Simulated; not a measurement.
**Rb2NaPt: from a guess to a relaxed structure**

Where does this trial cell of Rb2NaPt go when cell and atoms are let free?

Method: DFT PBE, scalar-relativistic, plane waves, PAW.

**1. The system as given**

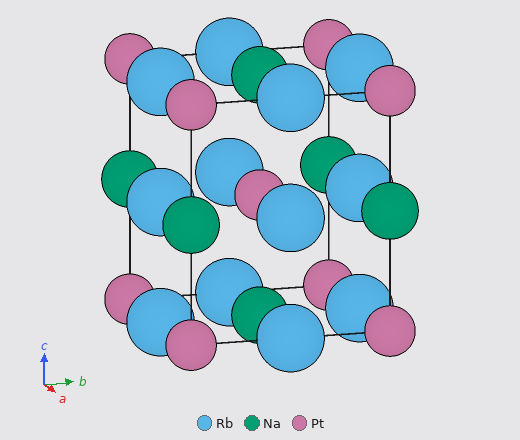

The starting structure, seen slightly off an axis (rubidium blue, sodium teal, platinum pink). Atoms on the faces are drawn again on the opposite ones. The cell drawn here is the conventional one.

Coordinates:

```
Rb Na Pt
1.0
    -3.06468    3.06468    3.63785
     3.06468   -3.06468    3.63785
     3.06468    3.06468   -3.63785
Rb Na Pt
2 1 1
Direct
  0.50000 0.00000 0.50000
  0.00000 0.50000 0.50000
  0.50000 0.50000 0.00000
  0.00000 0.00000 0.00000
```

Recipe of the guess: random cell by space group and Wyckoff sites (I4/mmm, No. 139). Its size is a rough estimate.

**2. The guess as it stands, on a coarse mesh**

input.yaml reads:

```yaml
crystal:
  lattice:
    - [-3.06468047, 3.06468047, 3.63784792]
    - [3.06468047, -3.06468047, 3.63784792]
    - [3.06468047, 3.06468047, -3.63784792]
  atoms:
    - { symbol: Rb, position: [0.5, 0.0, 0.5] }
    - { symbol: Rb, position: [0.0, 0.5, 0.5] }
    - { symbol: Na, position: [0.5, 0.5, 0.0] }
    - { symbol: Pt, position: [0.0, 0.0, 0.0] }
basis:
  ecutwfc: 420
kpoints:
  mp_grid: { grid: [4, 4, 4] }
hamiltonian:
  xc: pbe
scf:
  occupations: { method: gaussian, width: 0.1 }
  lower_state_search: "off"
output:
  forces: true
  stress: true
  eigenvalues: true
```

On the command line:

```sh
$ dft run input.yaml --threads 1 --pin off --max-ram 2560MiB --backend cpu --events-out ev --progress --plain --runs-dir out
```

What it wrote, cut to the lines that bear on the results:

```text
Warning: RAYON_NUM_THREADS=1 ignored (pool sized by the plan → 1); use --threads N
[...]
Pseudopotentials: kind: paw
Pseudopotential: Rb, paw, valence charge 9, recommended cutoff 420 eV (normal), Rb.paw
Pseudopotential: Na, paw, valence charge 9, recommended cutoff 420 eV (normal), Na.paw
Pseudopotential: Pt, paw, valence charge 18, recommended cutoff 420 eV (normal), Pt.paw
Functional definition: PBE
[...]
Crystal: 4 atoms, lattice volume = 136.671 Å³
Basis set: ecut = 420 eV, 2685 PW (Γ), exchange–correlation on 80×80×80 points (8 copies of the dense FFT grid, shifted against one another)
Bands: 27, of which v1, the nominal top of the filled ones, is band 23 counted from 1 (22 counted from 0)
Symmetry: 16 space group operations
Space group: I4/mmm (ITA 139), of the structure as read, at distance tolerance 5.2e-5 Å
k-points: 13 of 64
[...]
SCF iter   1: F=—  HF=-20542.232219 eV  |F-HF|=—  |Δ(HF+E_count)|=         —  Δρ=2.54e-3  dr2=1.22e-2  ethr=1.77e-3  ⟨swp⟩=6.5  Hψ=1518  notcnv=0
[...]
SCF iter   7: F=-20542.231829 eV  HF=-20542.231829 eV  |F-HF|=1.44e-8  |Δ(HF+E_count)|=   1.63e-8  Δρ=4.11e-6  dr2=2.15e-8  ethr=2.22e-10  ⟨swp⟩=7.2  Hψ=1531  notcnv=0
[...]
SCF converged after 7 iterations
Free energy (F): -20542.231829 eV
[...]
E sigma→0 (E₀):  -20542.224271 eV
Entropy (-TS):   -0.015116 eV (-3.779 meV/atom)
Fermi energy:    6.308923 eV
[...]
--- Forces (eV/Å), atoms counted from 1 ---
  atom   1  Rb    -0.00000000     0.00000000     0.00000000
  atom   2  Rb    -0.00000000     0.00000000     0.00000000
  atom   3  Na     0.00000000     0.00000000     0.00000000
  atom   4  Pt    -0.00000000     0.00000000     0.00000000
[...]
--- Stress (GPa, compression-positive) ---
        5.848151       0.000000       0.000000
        0.000000       5.848151       0.000000
       -0.000000      -0.000000      -3.034581
  P = ⅓ Tr σ = 2.8872 GPa (28.872 kbar)
--- Band table (eV; the first three rows and the last of 13) ---
  k-point 0: bands = ["-90.0863", "-47.5446", "-44.3663", "-44.3583", "-44.3583", "-21.6738", "-21.5744", "-19.5242", "-19.5242", "-19.3651", "-6.2188", "-5.9703", "-5.9703", "-5.6174", "-5.6174", "-5.4282", "2.9282", "4.5922", "4.7669", "4.7669", "4.7778", "4.9166", "7.5707", "9.1205", [...]
[...]
```

Wall time 2.1 s (1 thread of AMD EPYC 7B13 (Zen 3), shared host); peak memory 0.42 GiB.

The probe gives pressure 2.9 GPa, largest force 0.00 eV/Å, gap on this mesh none (metal). A cheap, loose relaxation comes first.

**3. Coarse relaxation**

Changes to input.yaml since step 2:

```diff
@@ -23 +23,6 @@
   eigenvalues: true
+relax:
+  adjacent_minimum: "off"
+  f_tol: 0.04
+  max_steps: 70
+  cell: { stress_tol: 0.4 }
```

On the command line:

```sh
$ dft run input.yaml --threads 1 --pin off --max-ram 2560MiB --backend cpu --events-out ev --progress --plain --runs-dir out
```

What it wrote:

```text
Warning: RAYON_NUM_THREADS=1 ignored (pool sized by the plan → 1); use --threads N
Engine: dft, x86_64-unknown-linux-gnu
[... 5 set-up lines as earlier in the session ...]
  parameter kappa = 0.804
  parameter beta = 0.06672455060314922
  exchange = pbe_x(kappa = kappa, mu = beta*pi^2/3)
  correlation = pbe_c(beta = beta)
Crystal: 4 atoms, lattice volume = 136.671 Å³
Basis set: ecut = 420 eV, 2685 PW (Γ), exchange–correlation on 80×80×80 points (8 copies of the dense FFT grid, shifted against one another)
Bands: 27, of which v1, the nominal top of the filled ones, is band 23 counted from 1 (22 counted from 0)
[... 2 set-up lines as earlier in the session ...]
k-points: 13 of 64
Non-local potential: Rb, projectors of the file, l = 0: 3, l = 1: 2, l = 2: 2
Non-local potential: Na, projectors of the file, l = 0: 3, l = 1: 2, l = 2: 1
Non-local potential: Pt, projectors of the file, l = 0: 3, l = 1: 2, l = 2: 2, l = 3: 1
PAW form: soft (Blöchl's): semilocal exchange-correlation on the pseudo side does not see the compensation charge
PAW one-centre angular grid: Rb, 110 points (default); XC on 64 Gauss nodes
PAW one-centre angular grid: Na, 110 points (default); XC on 64 Gauss nodes
PAW one-centre angular grid: Pt, 590 points (default); XC on 64 Gauss nodes
Initial density: superposition of atomic densities (neutral atoms: chi_scale 0, normalization atom), corrected by the library's trained network
Initial wavefunctions: pseudopotential atomic-orbital guess
Functional: x = pbe(κ = 0.804, μ = 0.2195149727645171), c = pbe(β = 0.06672455060314922)
SCF iter   1: F=—  HF=-20542.232219 eV  |F-HF|=—  |Δ(HF+E_count)|=         —  Δρ=2.54e-3  dr2=1.22e-2  ethr=1.77e-3  ⟨swp⟩=6.5  Hψ=1518  notcnv=0
preconditioner: auto → Resta (q_TF=auto, 2.267 Å⁻¹)  ε∞=4.3  [insulator: Δε(μ)=0.272 eV  Ē_g=8.788 eV  σ=0.100 eV  W_gap=0.51  n_scr=26 (ndim 8)  ℏωp=15.9 eV  f_vac=0.000  D(μ)=2.98/eV (n_scr^D=14)  ε∞_Penn≈4.3]
SCF iter   2: F=—  HF=-20542.232944 eV  |F-HF|=—  |Δ(HF+E_count)|=   7.25e-4  Δρ=1.47e-3  dr2=5.64e-3  ethr=2.70e-5  ⟨swp⟩=2.6  Hψ=599  notcnv=0
SCF iter   3: F=—  HF=-20542.231965 eV  |F-HF|=—  |Δ(HF+E_count)|=   9.79e-4  Δρ=5.66e-4  dr2=6.23e-4  ethr=1.25e-5  ⟨swp⟩=2.0  Hψ=458  notcnv=0
SCF iter   4: F=—  HF=-20542.231848 eV  |F-HF|=—  |Δ(HF+E_count)|=   1.17e-4  Δρ=1.48e-4  dr2=4.77e-5  ethr=1.39e-6  ⟨swp⟩=2.1  Hψ=476  notcnv=0
SCF iter   5: F=—  HF=-20542.231832 eV  |F-HF|=—  |Δ(HF+E_count)|=   1.60e-5  Δρ=5.92e-5  dr2=8.56e-6  ethr=1.06e-7  ⟨swp⟩=2.2  Hψ=539  notcnv=0
SCF iter   6: F=—  HF=-20542.231829 eV  |F-HF|=—  |Δ(HF+E_count)|=   2.32e-6  Δρ=1.01e-5  dr2=2.60e-7  ethr=1.90e-8  ⟨swp⟩=2.1  Hψ=620  notcnv=0
SCF iter   7: F=-20542.231829 eV  HF=-20542.231829 eV  |F-HF|=1.44e-8  |Δ(HF+E_count)|=   1.63e-8  Δρ=4.11e-6  dr2=2.15e-8  ethr=2.22e-10  ⟨swp⟩=7.2  Hψ=1531  notcnv=0
SCF 1 converged in 7 iterations: F = -20542.231829 eV  dr2 = 2.15e-8
relax step   1: F+E_penalty+E_count = -20542.23182928 eV  Δ(F+E_penalty+E_count) = +0.000e0 eV  max|allowed force component| = 1.079e-29 eV/Å  Δτ_max = 0.0000 Å  P = +2.887 GPa  Ω = 136.671 Å³  (7 SCF iters, dr2 threshold 1.00e-7 eV, accepted)
Crystal: 4 atoms, lattice volume = 144.749 Å³
Basis set: ecut = 420 eV, 2835 PW (Γ), exchange–correlation on 80×80×80 points (8 copies of the dense FFT grid, shifted against one another)
Initial density: handed on by an earlier stage of this run
Initial wavefunctions: those handed on with the density
iter 1 solved again at ethr=1.07e-4 eV; its pass at ethr=3.10e-3 eV (dr2=4.83e-2 eV) is discarded
SCF iter   1: F=—  HF=-20542.666776 eV  |F-HF|=—  |Δ(HF+E_count)|=         —  Δρ=4.60e-3  dr2=5.03e-2  ethr=1.07e-4  ⟨swp⟩=1.2  Hψ=1959  notcnv=0
preconditioner: auto → Resta (q_TF=auto, 2.246 Å⁻¹)  ε∞=4.1  [insulator: Δε(μ)=0.190 eV  Ē_g=8.774 eV  σ=0.100 eV  W_gap=0.51  n_scr=18 (ndim 8)  ℏωp=15.4 eV  f_vac=0.000  D(μ)=3.06/eV (n_scr^D=18)  ε∞_Penn≈4.1]
SCF iter   2: F=—  HF=-20542.661018 eV  |F-HF|=—  |Δ(HF+E_count)|=   5.76e-3  Δρ=2.83e-3  dr2=1.60e-2  ethr=1.07e-4  ⟨swp⟩=2.0  Hψ=433  notcnv=0
SCF iter   3: F=—  HF=-20542.658975 eV  |F-HF|=—  |Δ(HF+E_count)|=   2.04e-3  Δρ=1.20e-3  dr2=1.88e-3  ethr=3.56e-5  ⟨swp⟩=2.0  Hψ=457  notcnv=0
SCF iter   4: F=—  HF=-20542.658832 eV  |F-HF|=—  |Δ(HF+E_count)|=   1.43e-4  Δρ=1.89e-4  dr2=1.20e-4  ethr=4.17e-6  ⟨swp⟩=2.5  Hψ=650  notcnv=0
SCF iter   5: F=—  HF=-20542.658830 eV  |F-HF|=—  |Δ(HF+E_count)|=   1.99e-6  Δρ=4.14e-5  dr2=3.89e-6  ethr=2.66e-7  ⟨swp⟩=2.0  Hψ=431  notcnv=0
SCF iter   6: F=-20542.658832 eV  HF=-20542.658832 eV  |F-HF|=1.06e-7  |Δ(HF+E_count)|=   1.51e-6  Δρ=1.59e-5  dr2=3.33e-7  ethr=8.89e-10  ⟨swp⟩=7.4  Hψ=1749  notcnv=0
SCF 2 converged in 6 iterations: F = -20542.658832 eV  dr2 = 3.33e-7
relax step   2: F+E_penalty+E_count = -20542.65883211 eV  Δ(F+E_penalty+E_count) = -4.270e-1 eV  max|allowed force component| = 1.132e-29 eV/Å  Δτ_max = 0.0000 Å  P = +0.983 GPa  Ω = 144.749 Å³  energy of the carried Pulay correction = -3.654e-4 eV  (6 SCF iters, dr2 threshold 4.00e-7 eV, accepted)
Crystal: 4 atoms, lattice volume = 145.953 Å³
Basis set: ecut = 420 eV, 2899 PW (Γ), exchange–correlation on 80×80×80 points (8 copies of the dense FFT grid, shifted against one another)
iter 1 solved again at ethr=1.42e-5 eV; its pass at ethr=3.10e-3 eV (dr2=6.40e-3 eV) is discarded
SCF iter   1: F=—  HF=-20542.821904 eV  |F-HF|=—  |Δ(HF+E_count)|=         —  Δρ=2.20e-3  dr2=7.06e-3  ethr=1.42e-5  ⟨swp⟩=2.4  Hψ=2277  notcnv=0
preconditioner: auto → Resta (q_TF=auto, 2.242 Å⁻¹)  ε∞=4.1  [insulator: Δε(μ)=0.128 eV  Ē_g=8.772 eV  σ=0.100 eV  W_gap=0.50  n_scr=18 (ndim 8)  ℏωp=15.4 eV  f_vac=0.000  D(μ)=3.51/eV (n_scr^D=18)  ε∞_Penn≈4.1]
SCF iter   2: F=—  HF=-20542.820891 eV  |F-HF|=—  |Δ(HF+E_count)|=   1.01e-3  Δρ=1.18e-3  dr2=2.53e-3  ethr=1.42e-5  ⟨swp⟩=1.0  Hψ=351  notcnv=0
SCF iter   3: F=—  HF=-20542.820377 eV  |F-HF|=—  |Δ(HF+E_count)|=   5.14e-4  Δρ=2.03e-4  dr2=1.22e-4  ethr=5.61e-6  ⟨swp⟩=2.4  Hψ=572  notcnv=0
SCF iter   4: F=—  HF=-20542.820371 eV  |F-HF|=—  |Δ(HF+E_count)|=   6.59e-6  Δρ=8.03e-5  dr2=1.03e-5  ethr=2.72e-7  ⟨swp⟩=2.0  Hψ=434  notcnv=0
SCF iter   5: F=—  HF=-20542.820375 eV  |F-HF|=—  |Δ(HF+E_count)|=   3.73e-6  Δρ=1.99e-5  dr2=5.47e-7  ethr=2.30e-8  ⟨swp⟩=2.0  Hψ=552  notcnv=0
SCF iter   6: F=-20542.820375 eV  HF=-20542.820375 eV  |F-HF|=4.18e-8  |Δ(HF+E_count)|=   6.28e-7  Δρ=5.72e-6  dr2=4.39e-8  ethr=8.89e-10  ⟨swp⟩=5.8  Hψ=1429  notcnv=0
SCF 3 converged in 6 iterations: F = -20542.820375 eV  dr2 = 4.39e-8
relax step   3: F+E_penalty+E_count = -20542.82037520 eV  Δ(F+E_penalty+E_count) = -1.615e-1 eV  max|allowed force component| = 3.805e-28 eV/Å  Δτ_max = 0.0000 Å  P = +0.410 GPa  Ω = 145.953 Å³  energy of the carried Pulay correction = -4.104e-4 eV  (6 SCF iters, dr2 threshold 4.00e-7 eV, accepted)
Crystal: 4 atoms, lattice volume = 146.858 Å³
Basis set: ecut = 420 eV, 2891 PW (Γ), exchange–correlation on 80×80×80 points (8 copies of the dense FFT grid, shifted against one another)
iter 1 solved again at ethr=3.02e-6 eV; its pass at ethr=3.10e-3 eV (dr2=1.36e-3 eV) is discarded
SCF iter   1: F=—  HF=-20542.839775 eV  |F-HF|=—  |Δ(HF+E_count)|=         —  Δρ=1.11e-3  dr2=1.58e-3  ethr=3.02e-6  ⟨swp⟩=3.0  Hψ=2220  notcnv=0
preconditioner: auto → Kerker (q_TF=auto, 2.240 Å⁻¹)  [metal: Δε(μ)=0.097 eV  Ē_g=8.803 eV  σ=0.100 eV  W_gap=0.45  n_scr=18 (ndim 8)  ℏωp=15.3 eV  f_vac=0.000  D(μ)=3.82/eV (n_scr^D=18)]
SCF iter   2: F=—  HF=-20542.839562 eV  |F-HF|=—  |Δ(HF+E_count)|=   2.12e-4  Δρ=6.42e-4  dr2=7.19e-4  ethr=3.02e-6  ⟨swp⟩=1.2  Hψ=354  notcnv=0
SCF iter   3: F=—  HF=-20542.839448 eV  |F-HF|=—  |Δ(HF+E_count)|=   1.14e-4  Δρ=3.15e-4  dr2=2.52e-4  ethr=1.60e-6  ⟨swp⟩=2.7  Hψ=573  notcnv=0
SCF iter   4: F=—  HF=-20542.839417 eV  |F-HF|=—  |Δ(HF+E_count)|=   3.09e-5  Δρ=1.09e-4  dr2=3.26e-5  ethr=5.61e-7  ⟨swp⟩=2.0  Hψ=432  notcnv=0
SCF iter   5: F=—  HF=-20542.839419 eV  |F-HF|=—  |Δ(HF+E_count)|=   1.50e-6  Δρ=2.84e-5  dr2=2.45e-6  ethr=7.25e-8  ⟨swp⟩=2.0  Hψ=430  notcnv=0
SCF iter   6: F=-20542.839419 eV  HF=-20542.839419 eV  |F-HF|=5.53e-8  |Δ(HF+E_count)|=   6.42e-7  Δρ=9.01e-6  dr2=2.66e-7  ethr=8.89e-10  ⟨swp⟩=3.6  Hψ=1472  notcnv=0
SCF 4 converged in 6 iterations: F = -20542.839419 eV  dr2 = 2.66e-7
relax step   4: F+E_penalty+E_count = -20542.83941939 eV  Δ(F+E_penalty+E_count) = -1.904e-2 eV  max|allowed force component| = 1.849e-32 eV/Å  Δτ_max = 0.0000 Å  P = +0.232 GPa  Ω = 146.858 Å³  energy of the carried Pulay correction = -4.462e-4 eV  (6 SCF iters, dr2 threshold 4.00e-7 eV, accepted)
Initial wavefunctions: pseudopotential atomic-orbital guess (no wavefunctions were taken with the density)
iter 1 solved again at ethr=9.93e-7 eV; its pass at ethr=3.10e-3 eV (dr2=4.47e-4 eV) is discarded
SCF iter   1: F=—  HF=-20542.838630 eV  |F-HF|=—  |Δ(HF+E_count)|=         —  Δρ=3.79e-4  dr2=1.45e-5  ethr=9.93e-7  ⟨swp⟩=3.0  Hψ=2493  notcnv=0
preconditioner: auto → Kerker (q_TF=auto, 2.240 Å⁻¹)  [metal: Δε(μ)=0.099 eV  Ē_g=8.805 eV  σ=0.100 eV  W_gap=0.46  n_scr=18 (ndim 8)  ℏωp=15.3 eV  f_vac=0.000  D(μ)=3.82/eV (n_scr^D=18)]
SCF iter   2: F=—  HF=-20542.841178 eV  |F-HF|=—  |Δ(HF+E_count)|=   2.55e-3  Δρ=1.92e-4  dr2=4.33e-6  ethr=3.22e-8  ⟨swp⟩=2.0  Hψ=632  notcnv=0
SCF iter   3: F=—  HF=-20542.841874 eV  |F-HF|=—  |Δ(HF+E_count)|=   6.96e-4  Δρ=7.84e-5  dr2=5.69e-7  ethr=9.63e-9  ⟨swp⟩=2.0  Hψ=554  notcnv=0
SCF iter   4: F=—  HF=-20542.842006 eV  |F-HF|=—  |Δ(HF+E_count)|=   1.32e-4  Δρ=5.31e-6  dr2=1.94e-8  ethr=1.26e-9  ⟨swp⟩=2.0  Hψ=632  notcnv=0
SCF iter   5: F=—  HF=-20542.842006 eV  |F-HF|=—  |Δ(HF+E_count)|=   1.64e-7  Δρ=1.53e-6  dr2=4.28e-9  ethr=5.69e-12  ⟨swp⟩=6.5  Hψ=1577  notcnv=0
SCF iter   6: F=-20542.842007 eV  HF=-20542.842007 eV  |F-HF|=3.09e-10  |Δ(HF+E_count)|=   1.65e-8  Δρ=5.85e-7  dr2=1.04e-9  ethr=5.69e-12  ⟨swp⟩=4.8  Hψ=1168  notcnv=0
SCF 5 converged in 6 iterations: F = -20542.842007 eV  dr2 = 1.04e-9
relax step   5: F+E_penalty+E_count = -20542.84200651 eV  Δ(F+E_penalty+E_count) = -2.587e-3 eV  max|allowed force component| = 1.146e-30 eV/Å  Δτ_max = 0.0000 Å  P = +0.281 GPa  Ω = 146.858 Å³  stress off target by 3.96e-1 GPa  SCF on the basis re-selected at this cell (its energy is not comparable with the rows above)  (6 SCF iters)
basis re-selected at this cell: Δ(F+E_penalty+E_count) = -2.587e-3 eV, ΔP = +0.049 GPa vs the last step (what re-selecting the basis moved, of the pressure what is left beyond the Pulay correction that the steps carried, after the strain that the cell walked since its last selection, with what the two solves' SCF thresholds leave and, on support functions, any second-order correction that the steps lacked; it is no measure of the basis error at this ecutwfc). This SCF's stress stands 3.96e-1 GPa from its target on what of the cell is left free (relax.cell.stress_tol is 4.00e-1 GPa) and its largest allowed force component is 1.15e-30 eV/Å (relax.f_tol is 4.00e-2 eV/Å): within both
SCF converged after 6 iterations
Free energy (F): -20542.842007 eV
Harris-Foulkes:  -20542.842007 eV  (|F-HF|=3.09e-10)
Internal energy: -20542.822923 eV  (E = F + TS)
E sigma→0 (E₀):  -20542.832465 eV
Entropy (-TS):   -0.019083 eV (-4.771 meV/atom)
Fermi energy:    5.758958 eV
--- Per-component energies (eV) ---
  E_band       = -774.711683
  E_kinetic    = 1146.982506
  E_local      = -5511.408040  (includes V_loc(G=0)·N_el)
  E_nonlocal   = 664.001276
  E_hartree    = 1978.056147
  E_xc         = -560.947395
  E_vxc        = -625.171173  (∫ρ·V_xc dr)
  E_paw        = -14954.600150  (= ΣΔE_a)
  E_vpaw       = -405.230630  (= ΣTr[D̂ρ^β])
  E_aug_tail   = 0.000170  (compensation charges beyond the density's cutoff)
  E_ewald      = -3304.907437
  E_smearing   = -0.019083  (= −TS)
  E_closure    = 0.000000  (closes the sum)
  Σ components = -20542.842007   (vs F -20542.842007, Δ=0.00e0)
--- Forces (eV/Å), atoms counted from 1 ---
  atom   1  Rb     0.00000000     0.00000000    -0.00000000
  atom   2  Rb     0.00000000     0.00000000    -0.00000000
  atom   3  Na     0.00000000     0.00000000     0.00000000
  atom   4  Pt     0.00000000     0.00000000    -0.00000000
  max |Σ_I F_I| component: 1.73e-30 eV/Å
--- Stress (GPa, compression-positive) ---
        0.223663       0.000000       0.000000
        0.000000       0.223663      -0.000000
       -0.000000       0.000000       0.395705
  P = ⅓ Tr σ = 0.2810 GPa (2.810 kbar)
--- Band table (eV; the first three rows and the last of 13) ---
  k-point 0: bands = ["-90.5940", "-47.3412", "-44.8841", "-44.8418", "-44.8418", "-22.7630", "-22.5152", "-19.3163", "-19.3163", "-19.1672", "-7.8316", "-6.8461", "-6.8461", "-6.5208", "-6.5208", "-6.0034", "2.3763", "4.3358", "4.3687", "4.3687", "4.4568", "4.4706", "7.5715", "8.2473", "8.2473", "8.5442", "8.6057"]
  k-point 1: bands = ["-90.5940", "-47.3412", "-44.8841", "-44.8418", "-44.8418", "-22.7614", "-22.5166", "-19.3157", "-19.3157", "-19.1673", "-7.8387", "-6.9030", "-6.8383", "-6.5469", "-6.4947", "-6.0018", "2.8921", "4.4456", "4.4506", "4.5001", "4.5382", "4.6070", "6.7702", "6.9819", "8.2743", "8.6261", "8.7805"]
  k-point 2: bands = ["-90.5940", "-47.3412", "-44.8841", "-44.8418", "-44.8418", "-22.7597", "-22.5181", "-19.3151", "-19.3151", "-19.1673", "-7.8458", "-6.9610", "-6.8317", "-6.5695", "-6.4669", "-6.0002", "3.6924", "4.5313", "4.6405", "4.6776", "4.7353", "4.7876", "5.2616", "6.3685", "8.3009", "8.4774", "8.5965"]
  k-point 12: bands = ["-90.5940", "-47.3412", "-44.8841", "-44.8418", "-44.8418", "-22.7562", "-22.5208", "-19.3164", "-19.3164", "-19.1673", "-7.8587", "-6.9242", "-6.9242", "-6.4702", "-6.4702", "-5.9961", "3.6673", "4.2656", "4.4117", "4.5982", "4.6079", "4.6079", "6.9606", "7.0111", "7.1707", "7.1707", "8.1175"]
--- Relaxed structure (4 steps of the walk, 4 accepted, 1 SCFs on fresh bases) ---
  F+E_penalty+E_count = -20542.84200651 eV   max|allowed force component| = 1.146e-30 eV/Å   (the final SCF, on the basis selected at the relaxed cell)
  cell:  # Å, volume = 146.8579 Å³
    - [-3.3661748217307688, 3.3661748217307683, 3.2401423661378335]
    - [3.3661748217307688, -3.3661748217307683, 3.2401423661378335]
    - [3.3661748217307688, 3.3661748217307683, -3.2401423661378335]
  atoms:
    - { symbol: Rb, position: [0.5, -2.799634691076993e-36, 0.5] }
    - { symbol: Rb, position: [1.931443375622343e-35, 0.5, 0.5] }
    - { symbol: Na, position: [0.49999999999999994, 0.49999999999999994, 9.039235858068987e-35] }
    - { symbol: Pt, position: [-1.4580765189796768e-35, -2.2607602437633947e-36, 1.821151416057486e-35] }
```

It took 11 s on 1 thread of AMD EPYC 7B13 (Zen 3), shared host; peak memory 0.45 GiB.

Step by step:

| step | E - E(step 1) (eV/cell) | largest force component (eV/Å) | pressure (GPa) | volume (Å³) |
| --- | --- | --- | --- | --- |
| 1 | 0.0000 | 0.0000 | 2.89 | 136.67 |
| 2 | -0.4270 | 0.0000 | 0.98 | 144.75 |
| 3 | -0.5885 | 0.0000 | 0.41 | 145.95 |
| 4 | -0.6076 | 0.0000 | 0.23 | 146.86 |
| 5 | -0.6102 | 0.0000 | 0.28 | 146.86 |

Step 1 is the start. Step 5 repeats the geometry before it on a plane-wave basis chosen anew for that cell, so its energy need not be comparable with the rows above.

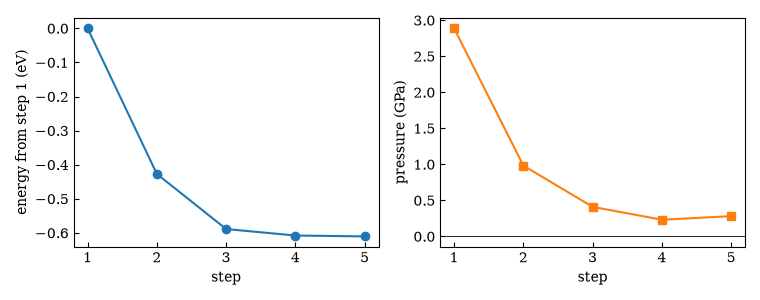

Energy and pressure along the relaxation.

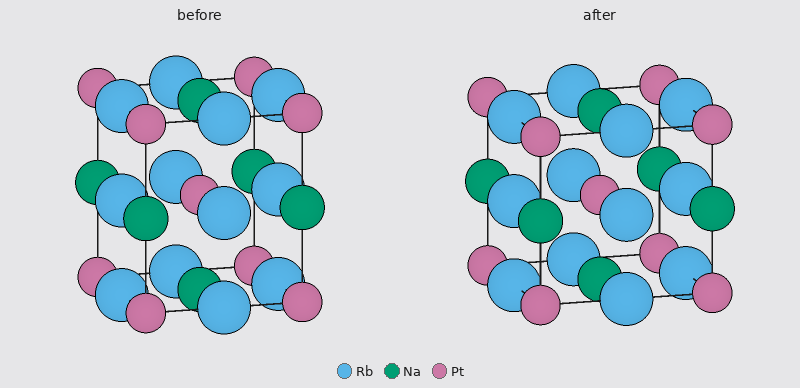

The structure before (left) and after (right) the relaxation, drawn at the same scale.

Lengths and angles in the start's conventional setting:

|  | before | after | change |
| --- | --- | --- | --- |
| a (Å) | 6.129 | 6.732 | +9.8 % |
| b (Å) | 6.129 | 6.732 | +9.8 % |
| c (Å) | 7.276 | 6.480 | -10.9 % |
| volume (Å³/atom) | 34.17 | 36.71 | +7.5 % |
| shortest distance (Å) | 3.065 | 3.240 | +5.7 % |
| space group (0.01 Å) | I4/mmm | I4/mmm | same |

The run keeps the 16 symmetry operations of the start, so it could not have lowered the symmetry.

(Part 1 of 2 ends here.)
